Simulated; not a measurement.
## Molecular dynamics of TiAl$_{27}$ (part 1 of 5)

TiAl$_{27}$ (slab, 28 atoms in the cell), computed with DFT PBEsol, scalar-relativistic, plane waves, PAW, no spin polarisation.

One setting was made poor on purpose. The input holds or restrains some coordinates. It belongs to a series of runs on one base structure; here: dynamics from the start. Figures and captions count atoms from 1; the log counts them from 0 in places.

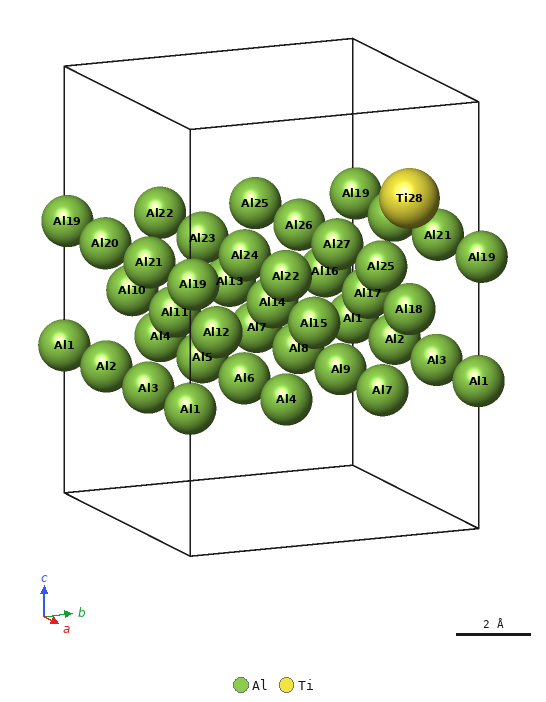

Figure 1. The starting structure (spheres-only view of the cell of the calculation, with the vacuum cut short, seen slightly off an axis; atoms are numbered from 1 in the order of the input).

The input:
```yaml
crystal:
  lattice:
    - [8.591347, 0.0, 0.0]
    - [0.0, 8.591347, 0.0]
    - [0.0, 0.0, 15.05]
  atoms:
    - { symbol: Al, position: [0.0, 0.0, 0.0664452] }
    - { symbol: Al, position: [0.3333333, 0.0, 0.0664452] }
    - { symbol: Al, position: [0.6666667, 0.0, 0.0664452] }
    - { symbol: Al, position: [0.0, 0.3333333, 0.0664452] }
    - { symbol: Al, position: [0.3333333, 0.3333333, 0.0664452] }
    - { symbol: Al, position: [0.6666667, 0.3333333, 0.0664452] }
    - { symbol: Al, position: [0.0, 0.6666667, 0.0664452] }
    - { symbol: Al, position: [0.3333333, 0.6666667, 0.0664452] }
    - { symbol: Al, position: [0.6666667, 0.6666667, 0.0664452] }
    - { symbol: Al, position: [0.16415295, 0.16418193, 0.17997583] }
    - { symbol: Al, position: [0.50241729, 0.16407181, 0.17995274] }
    - { symbol: Al, position: [0.83335348, 0.16395669, 0.18056964] }
    - { symbol: Al, position: [0.16408425, 0.50240797, 0.17999416] }
    - { symbol: Al, position: [0.50252073, 0.50254613, 0.17996781] }
    - { symbol: Al, position: [0.83330157, 0.50266996, 0.18062959] }
    - { symbol: Al, position: [0.16396853, 0.83334122, 0.18055466] }
    - { symbol: Al, position: [0.50267807, 0.83330206, 0.1806405] }
    - { symbol: Al, position: [0.83311118, 0.83315859, 0.18907263] }
    - { symbol: Al, position: [0.00739448, 0.00738521, 0.29804238] }
    - { symbol: Al, position: [0.33312771, -0.00301176, 0.29561808] }
    - { symbol: Al, position: [0.6590961, 0.00749061, 0.29793036] }
    - { symbol: Al, position: [-0.00303698, 0.33308977, 0.2956456] }
    - { symbol: Al, position: [0.33358189, 0.33347362, 0.28887813] }
    - { symbol: Al, position: [0.66973773, 0.33325698, 0.29561561] }
    - { symbol: Al, position: [0.00743379, 0.6591445, 0.29794615] }
    - { symbol: Al, position: [0.33330024, 0.66975955, 0.29564985] }
    - { symbol: Al, position: [0.65885807, 0.65886026, 0.29805301] }
    - { symbol: Ti, position: [0.83295779, 0.83306179, 0.39493841] }
basis:
  ecutwfc: 420.0
kpoints:
  mp_grid: { grid: [1, 1, 1] }
hamiltonian:
  xc: pbesol
scf:
  occupations: { method: fermi_dirac, width: 0.1 }
  lower_state_search: "off"
  convergence: { dr2_threshold: 0.01 }
  max_iter: 61
md:
  timestep: 2
  n_steps: 200
  ensemble: nvt_langevin
  temperature: 700.0
  initial_velocities: maxwell_boltzmann
  seed: 106271
  friction: 0.02
  constraints: [{ sites: [0, 1, 2, 3, 4, 5, 6, 7, 8] }]
```

Launch command:
```bash
dft run input.yaml --threads 1 --pin off --max-ram 3072MiB --backend cpu --events-out ev --progress --plain --runs-dir out
```

Log:
```
Warning: md: disabling space-group detection — thermal motion breaks the input geometry's symmetry, so no spatial operation reduces the k-mesh or symmetrises the density; time reversal is kept, so that k and −k are solved as one point where they differ and the mesh holds both, and exact exchange and, on two spinor components, a DFT+U term hold to it where the run has them: on two components no moment then forms, and a state that bears one, which a typed moment (crystal.atoms[].spin; refused beside efield: under a hybrid functional) reaches, can lie lower, under hf by electronvolts; crystal.symmetry.detect: false (a key that needs symmetry detection or time reversal refuses this as the deck is read) with time_reversal: false beside it drops time reversal too
Warning: scf.convergence.dr2_threshold = 1e-2 eV is looser than this run's default, which is 1e-7 eV or tighter. The error in the forces grows as the threshold's square root, so leave the key out unless less accurate forces are enough
Engine: dft, aarch64-unknown-linux-gnu
Pseudopotentials: kind: paw
Pseudopotential: Al, paw, valence charge 3, recommended cutoff 420 eV (normal), Al.paw
Pseudopotential: Ti, paw, valence charge 12, recommended cutoff 420 eV (normal), Ti.paw
Functional definition: PBEsol
  exchange = pbesol_x
  correlation = pbesol_c
Crystal: 28 atoms, lattice volume = 1110.859 Å³
Basis set: ecut = 420 eV, 21723 PW (Γ), exchange–correlation on 120×120×216 points (8 copies of the dense FFT grid, shifted against one another)
Bands: 75, of which v1, the nominal top of the filled ones, is band 47 counted from 1 (46 counted from 0)
Symmetry: 1 space group operations
k-points: 1
Non-local potential: Al, projectors of the file, l = 0: 2, l = 1: 2, l = 2: 1
Non-local potential: Ti, projectors of the file, l = 0: 3, l = 1: 2, l = 2: 3, l = 3: 1
PAW form: soft (Blöchl's): semilocal exchange-correlation on the pseudo side does not see the compensation charge
PAW frozen core: Al, regenerated for the run's functional, and the local potential with it (the file was generated under x = pbe(κ = 0.804, μ = 0.2195149727645171), c = pbe(β = 0.06672455060314922))
PAW frozen core: Ti, regenerated for the run's functional, and the local potential with it (the file was generated under x = pbe(κ = 0.804, μ = 0.2195149727645171), c = pbe(β = 0.06672455060314922))
PAW one-centre angular grid: Al, 110 points (default); XC on 64 Gauss nodes
PAW one-centre angular grid: Ti, 590 points (default); XC on 64 Gauss nodes
Initial density: superposition of atomic densities (neutral atoms: chi_scale 0, normalization atom), corrected by the library's trained network
Initial wavefunctions: pseudopotential atomic-orbital guess
Functional: x = pbesol(κ = 0.804, μ = 0.12345679012345678), c = pbesol(β = 0.046)
SCF iter   1: F=—  HF=-16620.740763 eV  |F-HF|=—  |Δ(HF+E_count)|=         —  Δρ=1.12e-2  dr2=8.95e0  ethr=1.77e-3  ⟨swp⟩=8.0  Hψ=402  notcnv=0  defer=4
preconditioner: auto → LDOS  [metal: Δε(μ)=0.132 eV  Ē_g=5.809 eV  σ=0.100 eV  W_gap=0.32  n_scr=108 (ndim 8)  ℏωp=10.3 eV  f_vac=0.439  D(μ)=14.92/eV (n_scr^D=66)  β→1.0]
SCF iter   2: F=—  HF=-16620.633163 eV  |F-HF|=—  |Δ(HF+E_count)|=   1.08e-1  Δρ=2.56e-2  dr2=2.48e1  ethr=1.77e-3  ⟨swp⟩=8.0  Hψ=190  notcnv=0  defer=2
SCF iter   3: F=—  HF=-16619.823791 eV  |F-HF|=—  |Δ(HF+E_count)|=   8.09e-1  Δρ=4.98e-3  dr2=7.20e-1  ethr=1.77e-3  ⟨swp⟩=3.0  Hψ=149  notcnv=0  defer=1
SCF iter   4: F=—  HF=-16619.795793 eV  |F-HF|=—  |Δ(HF+E_count)|=   2.80e-2  Δρ=1.28e-3  dr2=9.69e-2  ethr=7.74e-4  ⟨swp⟩=2.0  Hψ=92  notcnv=0  defer=1
SCF iter   5: F=—  HF=-16619.782402 eV  |F-HF|=—  |Δ(HF+E_count)|=   1.34e-2  Δρ=4.23e-4  dr2=5.64e-3  ethr=1.04e-4  ⟨swp⟩=2.0  Hψ=142  notcnv=0  defer=1
SCF iter   6: F=-16619.779202 eV  HF=-16619.781913 eV  |F-HF|=2.71e-3  |Δ(HF+E_count)|=   4.89e-4  Δρ=2.83e-4  dr2=3.05e-3  ethr=6.07e-6  ⟨swp⟩=4.0  Hψ=210  notcnv=0
SCF 1 converged in 6 iterations: F = -16619.779202 eV  dr2 = 3.05e-3
  greatest PAW one-centre occupation: 0.999 electrons in one spin orbital (limit 2), on the Ti atom at site 27 (counted from 0), in its partial waves of l = 0
md step     0: t =     0.00 fs  T =   700.0 K  F+E_penalty+E_count = -16619.77920221 eV  E_kin = 1.719158 eV  (6 SCF iters)
Initial density: handed on by an earlier stage of this run
Initial wavefunctions: those handed on with the density
iter 1 solved again at ethr=3.26e-5 eV; its pass at ethr=3.10e-3 eV (dr2=3.03e-2 eV) is discarded
SCF iter   1: F=—  HF=-16619.770701 eV  |F-HF|=—  |Δ(HF+E_count)|=         —  Δρ=9.65e-4  dr2=3.16e-2  ethr=3.26e-5  ⟨swp⟩=2.0  Hψ=287  notcnv=0
preconditioner: auto → LDOS  [metal: Δε(μ)=0.063 eV  Ē_g=5.607 eV  σ=0.100 eV  W_gap=0.16  n_scr=108 (ndim 8)  ℏωp=10.3 eV  f_vac=0.436  D(μ)=17.45/eV (n_scr^D=92)  β→1.0]
SCF iter   2: F=—  HF=-16619.768509 eV  |F-HF|=—  |Δ(HF+E_count)|=   2.19e-3  Δρ=6.50e-4  dr2=1.37e-2  ethr=3.26e-5  ⟨swp⟩=3.0  Hψ=128  notcnv=0
SCF iter   3: F=-16619.766794 eV  HF=-16619.767306 eV  |F-HF|=5.12e-4  |Δ(HF+E_count)|=   1.20e-3  Δρ=1.27e-4  dr2=6.18e-4  ethr=1.08e-5  ⟨swp⟩=3.0  Hψ=274  notcnv=0
SCF 2 converged in 3 iterations: F = -16619.766794 eV  dr2 = 6.18e-4
md step     1: t =     2.00 fs  T =   669.4 K  F+E_penalty+E_count = -16619.76679402 eV  E_kin = 1.644120 eV  (3 SCF iters)
[... from here on the SCF iterations and repeated set-up lines of each step are left out, up to the last step ...]
SCF 3 converged in 3 iterations: F = -16619.724582 eV  dr2 = 6.71e-4
md step     2: t =     4.00 fs  T =   679.0 K  F+E_penalty+E_count = -16619.72458172 eV  E_kin = 1.667560 eV  (3 SCF iters)
SCF 4 converged in 3 iterations: F = -16619.657651 eV  dr2 = 8.68e-4
md step     3: t =     6.00 fs  T =   602.4 K  F+E_penalty+E_count = -16619.65765130 eV  E_kin = 1.479520 eV  (3 SCF iters)
md step     4: t =     8.00 fs  T =   528.1 K  F+E_penalty+E_count = -16619.57688433 eV  E_kin = 1.297027 eV  (3 SCF iters)
md step     5: t =    10.00 fs  T =   464.8 K  F+E_penalty+E_count = -16619.49123312 eV  E_kin = 1.141641 eV  (2 SCF iters)
md step     6: t =    12.00 fs  T =   556.6 K  F+E_penalty+E_count = -16619.39336819 eV  E_kin = 1.367057 eV  (2 SCF iters)
md step     7: t =    14.00 fs  T =   474.5 K  F+E_penalty+E_count = -16619.29639432 eV  E_kin = 1.165322 eV  (3 SCF iters)
md step     8: t =    16.00 fs  T =   475.0 K  F+E_penalty+E_count = -16619.18980022 eV  E_kin = 1.166496 eV  (2 SCF iters)
md step     9: t =    18.00 fs  T =   401.0 K  F+E_penalty+E_count = -16619.08508748 eV  E_kin = 0.984883 eV  (3 SCF iters)
md step    10: t =    20.00 fs  T =   396.9 K  F+E_penalty+E_count = -16618.97609343 eV  E_kin = 0.974698 eV  (2 SCF iters)
md step    11: t =    22.00 fs  T =   420.5 K  F+E_penalty+E_count = -16618.88061578 eV  E_kin = 1.032715 eV  (3 SCF iters)
md step    12: t =    24.00 fs  T =   414.2 K  F+E_penalty+E_count = -16618.78552573 eV  E_kin = 1.017259 eV  (2 SCF iters)
md step    13: t =    26.00 fs  T =   354.7 K  F+E_penalty+E_count = -16618.70361421 eV  E_kin = 0.871059 eV  (2 SCF iters)
md step    14: t =    28.00 fs  T =   336.3 K  F+E_penalty+E_count = -16618.64277937 eV  E_kin = 0.825913 eV  (3 SCF iters)
md step    15: t =    30.00 fs  T =   366.6 K  F+E_penalty+E_count = -16618.58369521 eV  E_kin = 0.900343 eV  (2 SCF iters)
md step    16: t =    32.00 fs  T =   355.4 K  F+E_penalty+E_count = -16618.54325454 eV  E_kin = 0.872924 eV  (2 SCF iters)
md step    17: t =    34.00 fs  T =   351.2 K  F+E_penalty+E_count = -16618.50287771 eV  E_kin = 0.862635 eV  (2 SCF iters)
md step    18: t =    36.00 fs  T =   396.2 K  F+E_penalty+E_count = -16618.47667199 eV  E_kin = 0.973033 eV  (3 SCF iters)
md step    19: t =    38.00 fs  T =   479.5 K  F+E_penalty+E_count = -16618.46796117 eV  E_kin = 1.177738 eV  (3 SCF iters)
md step    20: t =    40.00 fs  T =   445.2 K  F+E_penalty+E_count = -16618.47027099 eV  E_kin = 1.093408 eV  (3 SCF iters)
md step    21: t =    42.00 fs  T =   531.9 K  F+E_penalty+E_count = -16618.47715034 eV  E_kin = 1.306219 eV  (2 SCF iters)
md step    22: t =    44.00 fs  T =   586.2 K  F+E_penalty+E_count = -16618.47242407 eV  E_kin = 1.439712 eV  (2 SCF iters)
md step    23: t =    46.00 fs  T =   555.5 K  F+E_penalty+E_count = -16618.48065507 eV  E_kin = 1.364323 eV  (3 SCF iters)
md step    24: t =    48.00 fs  T =   548.4 K  F+E_penalty+E_count = -16618.50502451 eV  E_kin = 1.346788 eV  (2 SCF iters)
md step    25: t =    50.00 fs  T =   496.8 K  F+E_penalty+E_count = -16618.54107848 eV  E_kin = 1.220119 eV  (3 SCF iters)
md step    26: t =    52.00 fs  T =   548.2 K  F+E_penalty+E_count = -16618.58127056 eV  E_kin = 1.346395 eV  (2 SCF iters)
md step    27: t =    54.00 fs  T =   553.0 K  F+E_penalty+E_count = -16618.61966259 eV  E_kin = 1.358015 eV  (2 SCF iters)
md step    28: t =    56.00 fs  T =   522.1 K  F+E_penalty+E_count = -16618.65230621 eV  E_kin = 1.282305 eV  (4 SCF iters)
md step    29: t =    58.00 fs  T =   502.4 K  F+E_penalty+E_count = -16618.66414607 eV  E_kin = 1.233844 eV  (2 SCF iters)
md step    30: t =    60.00 fs  T =   476.9 K  F+E_penalty+E_count = -16618.67460251 eV  E_kin = 1.171341 eV  (2 SCF iters)
md step    31: t =    62.00 fs  T =   492.4 K  F+E_penalty+E_count = -16618.69937020 eV  E_kin = 1.209374 eV  (4 SCF iters)
md step    32: t =    64.00 fs  T =   480.4 K  F+E_penalty+E_count = -16618.72143814 eV  E_kin = 1.179731 eV  (2 SCF iters)
md step    33: t =    66.00 fs  T =   556.2 K  F+E_penalty+E_count = -16618.75831590 eV  E_kin = 1.366103 eV  (3 SCF iters)
md step    34: t =    68.00 fs  T =   636.4 K  F+E_penalty+E_count = -16618.78985227 eV  E_kin = 1.563047 eV  (2 SCF iters)
md step    35: t =    70.00 fs  T =   657.6 K  F+E_penalty+E_count = -16618.80276449 eV  E_kin = 1.615128 eV  (2 SCF iters)
md step    36: t =    72.00 fs  T =   626.3 K  F+E_penalty+E_count = -16618.79883322 eV  E_kin = 1.538241 eV  (3 SCF iters)
md step    37: t =    74.00 fs  T =   624.2 K  F+E_penalty+E_count = -16618.78769173 eV  E_kin = 1.532929 eV  (3 SCF iters)
md step    38: t =    76.00 fs  T =   648.9 K  F+E_penalty+E_count = -16618.75911466 eV  E_kin = 1.593735 eV  (2 SCF iters)
md step    39: t =    78.00 fs  T =   542.2 K  F+E_penalty+E_count = -16618.70941617 eV  E_kin = 1.331644 eV  (2 SCF iters)
md step    40: t =    80.00 fs  T =   487.7 K  F+E_penalty+E_count = -16618.64922343 eV  E_kin = 1.197767 eV  (3 SCF iters)
md step    41: t =    82.00 fs  T =   480.4 K  F+E_penalty+E_count = -16618.58433835 eV  E_kin = 1.179902 eV  (2 SCF iters)
md step    42: t =    84.00 fs  T =   498.3 K  F+E_penalty+E_count = -16618.52675370 eV  E_kin = 1.223878 eV  (3 SCF iters)
md step    43: t =    86.00 fs  T =   455.2 K  F+E_penalty+E_count = -16618.46835119 eV  E_kin = 1.117965 eV  (2 SCF iters)
md step    44: t =    88.00 fs  T =   425.2 K  F+E_penalty+E_count = -16618.41545178 eV  E_kin = 1.044281 eV  (2 SCF iters)
md step    45: t =    90.00 fs  T =   466.5 K  F+E_penalty+E_count = -16618.36917261 eV  E_kin = 1.145638 eV  (2 SCF iters)
md step    46: t =    92.00 fs  T =   472.2 K  F+E_penalty+E_count = -16618.33950884 eV  E_kin = 1.159585 eV  (4 SCF iters)
md step    47: t =    94.00 fs  T =   472.7 K  F+E_penalty+E_count = -16618.31143582 eV  E_kin = 1.160984 eV  (2 SCF iters)
md step    48: t =    96.00 fs  T =   433.0 K  F+E_penalty+E_count = -16618.29423767 eV  E_kin = 1.063343 eV  (3 SCF iters)
md step    49: t =    98.00 fs  T =   476.1 K  F+E_penalty+E_count = -16618.28654968 eV  E_kin = 1.169317 eV  (2 SCF iters)
md step    50: t =   100.00 fs  T =   485.7 K  F+E_penalty+E_count = -16618.28471269 eV  E_kin = 1.192743 eV  (2 SCF iters)
md step    51: t =   102.00 fs  T =   449.4 K  F+E_penalty+E_count = -16618.28247193 eV  E_kin = 1.103688 eV  (3 SCF iters)
md step    52: t =   104.00 fs  T =   440.0 K  F+E_penalty+E_count = -16618.27431215 eV  E_kin = 1.080492 eV  (2 SCF iters)
md step    53: t =   106.00 fs  T =   366.1 K  F+E_penalty+E_count = -16618.27022467 eV  E_kin = 0.899123 eV  (2 SCF iters)
md step    54: t =   108.00 fs  T =   423.3 K  F+E_penalty+E_count = -16618.26653891 eV  E_kin = 1.039612 eV  (2 SCF iters)
md step    55: t =   110.00 fs  T =   498.8 K  F+E_penalty+E_count = -16618.28943542 eV  E_kin = 1.224907 eV  (4 SCF iters)
md step    56: t =   112.00 fs  T =   482.7 K  F+E_penalty+E_count = -16618.30350807 eV  E_kin = 1.185370 eV  (2 SCF iters)
md step    57: t =   114.00 fs  T =   480.6 K  F+E_penalty+E_count = -16618.31683472 eV  E_kin = 1.180394 eV  (3 SCF iters)
md step    58: t =   116.00 fs  T =   547.6 K  F+E_penalty+E_count = -16618.31887592 eV  E_kin = 1.344950 eV  (3 SCF iters)
md step    59: t =   118.00 fs  T =   556.5 K  F+E_penalty+E_count = -16618.30726691 eV  E_kin = 1.366802 eV  (2 SCF iters)
md step    60: t =   120.00 fs  T =   626.4 K  F+E_penalty+E_count = -16618.28966226 eV  E_kin = 1.538513 eV  (3 SCF iters)
md step    61: t =   122.00 fs  T =   693.5 K  F+E_penalty+E_count = -16618.24790725 eV  E_kin = 1.703291 eV  (2 SCF iters)
md step    62: t =   124.00 fs  T =   683.9 K  F+E_penalty+E_count = -16618.17831787 eV  E_kin = 1.679698 eV  (2 SCF iters)
md step    63: t =   126.00 fs  T =   601.2 K  F+E_penalty+E_count = -16618.10072530 eV  E_kin = 1.476589 eV  (3 SCF iters)
md step    64: t =   128.00 fs  T =   599.2 K  F+E_penalty+E_count = -16618.04054788 eV  E_kin = 1.471505 eV  (3 SCF iters)
md step    65: t =   130.00 fs  T =   627.3 K  F+E_penalty+E_count = -16617.98589554 eV  E_kin = 1.540678 eV  (2 SCF iters)
md step    66: t =   132.00 fs  T =   543.2 K  F+E_penalty+E_count = -16617.95797362 eV  E_kin = 1.334099 eV  (3 SCF iters)
md step    67: t =   134.00 fs  T =   482.3 K  F+E_penalty+E_count = -16617.93446536 eV  E_kin = 1.184542 eV  (2 SCF iters)
md step    68: t =   136.00 fs  T =   420.7 K  F+E_penalty+E_count = -16617.91907915 eV  E_kin = 1.033180 eV  (2 SCF iters)
md step    69: t =   138.00 fs  T =   438.2 K  F+E_penalty+E_count = -16617.91343158 eV  E_kin = 1.076125 eV  (2 SCF iters)
md step    70: t =   140.00 fs  T =   433.6 K  F+E_penalty+E_count = -16617.90267287 eV  E_kin = 1.064901 eV  (3 SCF iters)
md step    71: t =   142.00 fs  T =   452.4 K  F+E_penalty+E_count = -16617.90453410 eV  E_kin = 1.111065 eV  (2 SCF iters)
md step    72: t =   144.00 fs  T =   497.5 K  F+E_penalty+E_count = -16617.95273436 eV  E_kin = 1.221904 eV  (3 SCF iters)
md step    73: t =   146.00 fs  T =   507.5 K  F+E_penalty+E_count = -16618.01562982 eV  E_kin = 1.246276 eV  (2 SCF iters)
md step    74: t =   148.00 fs  T =   515.4 K  F+E_penalty+E_count = -16618.08708335 eV  E_kin = 1.265789 eV  (2 SCF iters)
md step    75: t =   150.00 fs  T =   574.2 K  F+E_penalty+E_count = -16618.18590951 eV  E_kin = 1.410288 eV  (3 SCF iters)
md step    76: t =   152.00 fs  T =   630.7 K  F+E_penalty+E_count = -16618.28301822 eV  E_kin = 1.548897 eV  (2 SCF iters)
md step    77: t =   154.00 fs  T =   660.5 K  F+E_penalty+E_count = -16618.37167321 eV  E_kin = 1.622069 eV  (2 SCF iters)
md step    78: t =   156.00 fs  T =   740.4 K  F+E_penalty+E_count = -16618.45546806 eV  E_kin = 1.818443 eV  (2 SCF iters)
md step    79: t =   158.00 fs  T =   792.7 K  F+E_penalty+E_count = -16618.53509835 eV  E_kin = 1.946926 eV  (4 SCF iters)
md step    80: t =   160.00 fs  T =   845.2 K  F+E_penalty+E_count = -16618.58839761 eV  E_kin = 2.075647 eV  (3 SCF iters)
```

The PBEsol dynamics run behind this (28 atoms in its input) took 11 min of wall time on one thread of Arm Neoverse V2, with a peak memory of 0.81 GiB. The host was shared, and the program was a development build.
